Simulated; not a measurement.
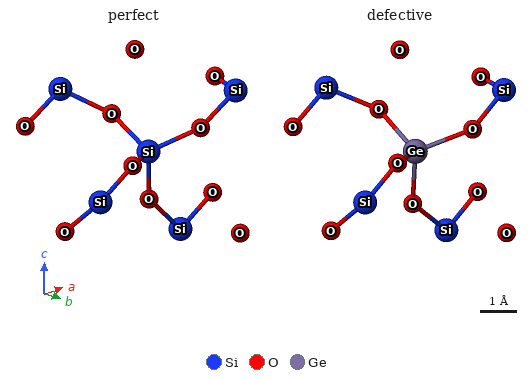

Left: perfect SiO2. Right: the same region with one point defect, after relaxing the atoms in a supercell of 162 sites. A ball-and-stick model of the atoms within 3.8 Å of one point, seen from a free direction.

All numbers below come from DFT, PBEsol, PAW, plane waves. Settings: plane-wave cutoff 420 eV; k-point mesh 1 × 1 × 1; mesh shifted by (0.25, 0.25, 0.25); no spin polarisation. Fermi-Dirac smearing of 0.01 eV. The axes drawn are those of the host's conventional cell.

What kind of defect was made?

Answer. A silicon atom is replaced by germanium.

The charge state of the cell is 0.

How does the lattice respond?

Answer. In the host the Si atom has 4 O at 1.62 Å; the Ge atom ends with 4 O at 1.74 Å. Of the host's atoms, an oxygen atom moves furthest from its site, by 0.18 Å.

The PBEsol relaxation behind this (162 atoms in its input) took 16 s (wall time) on one NVIDIA GB300 GPU, with 8 threads of Arm Neoverse V2. The machine was shared with other jobs. The program was a development build.
